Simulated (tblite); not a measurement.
## C5H7BFNS: frequency calculation

System: C5H7BFNS.
Method: GFN2-xTB harmonic vibrations, gas phase (tblite 0.8.0).

It belongs to a series of runs on one base structure; here: H replaced by F.

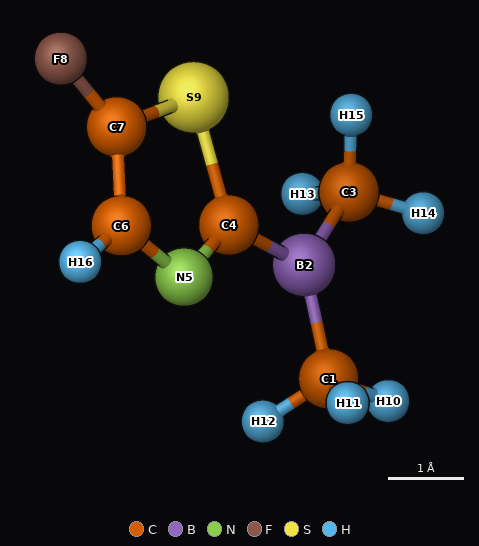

The structure as given in the input (ball-and-stick view, seen at a tilt; atoms are numbered from 1 in the order of the input). Bond lengths as drawn: B–C 1.55 to 1.57 Å, C–C 1.37 Å, C–F 1.33 Å, C–H 1.07 to 1.09 Å, C–N 1.29 to 1.34 Å and C–S 1.72 to 1.78 Å.

### Input file
```
{"job": {"kind": "ir", "xc": "GFN2-xTB", "basis": "xTB"}, "charge": 0, "multiplicity": 1}
C     -1.799951    -1.288233     0.217025
B     -1.005044     0.056881     0.054626
C     -1.707526     1.438120    -0.209919
C      0.533967     0.002202     0.224786
N      1.231299    -1.053418     0.487961
C      2.547930    -0.839605     0.601169
C      2.908270     0.465470     0.414359
F      4.140548     0.961205     0.469520
S      1.549641     1.461365     0.082711
H     -2.855868    -1.214376    -0.028162
H     -1.361618    -2.079872    -0.386501
H     -1.722520    -1.639193     1.245425
H     -1.995484     1.871475     0.749263
H     -2.623685     1.347427    -0.788121
H     -1.066202     2.169606    -0.697379
H      3.218645    -1.650110     0.819309
```

The first line tells a small driver script what to run in tblite; the rest is the geometry in Å.

Hardware: 1 CPU thread, shared host.

Command:
```bash
OMP_NUM_THREADS=1 python <driver script> task.json out
```

### Log
```
mode    cm-1     km/mol
  1     -54.6      2.49
  2      36.7      0.28
  3      51.0      1.32
  4      91.2      0.04
  5     118.4      0.08
  6     241.6      0.22
  7     267.1      3.59
  8     302.5      1.16
  9     372.7      9.24
 10     384.9     10.32
 11     449.2     12.75
 12     490.1      1.25
 13     570.8      2.43
 14     602.1      3.02
 15     696.0      1.09
 16     703.3      8.95
 17     730.3     14.52
 18     804.6     35.72
 19     813.1     11.81
 20     869.8     67.74
 21     873.3     66.35
 22     934.5     61.51
 23    1094.9     79.61
 24    1159.4     68.98
 25    1162.1    139.92
 26    1196.5    172.46
 27    1336.6     31.35
 28    1379.5     66.42
 29    1387.8     25.88
 30    1464.1    421.96
 31    1468.0      3.79
 32    1474.3      7.62
 33    1478.7      4.56
 34    1490.2      6.04
 35    1522.5     17.85
 36    2992.3     12.90
 37    3010.2     15.51
 38    3029.7     35.98
 39    3038.0      9.80
 40    3041.4      8.63
 41    3048.0     52.00
 42    3142.9      5.09
```

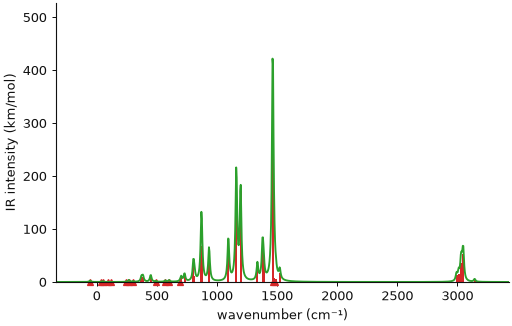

Harmonic infrared spectrum, unscaled: sticks (degenerate modes added up, dark ones marked on the axis) with a Lorentzian envelope of 16 cm⁻¹ full width, scaled to the tallest stick; imaginary modes are drawn at negative wavenumbers. 42 modes from 55i to 3143 cm⁻¹, 1 imaginary beyond 8i (55i cm⁻¹): not a clean minimum; so soft a mode can be a shallow saddle, an incomplete relaxation or noise of the force constants. The strongest line is at 1464 cm⁻¹ (422 km/mol).

### Results in brief

- outcome: converged
- total energy: −718.0200 eV
- zero-point energy: 70.5070 kcal/mol
- wall time: 0.58 s
- peak memory: 0.18 GiB

Hardware used: one thread of Arm Neoverse V1. The machine was shared with other jobs.
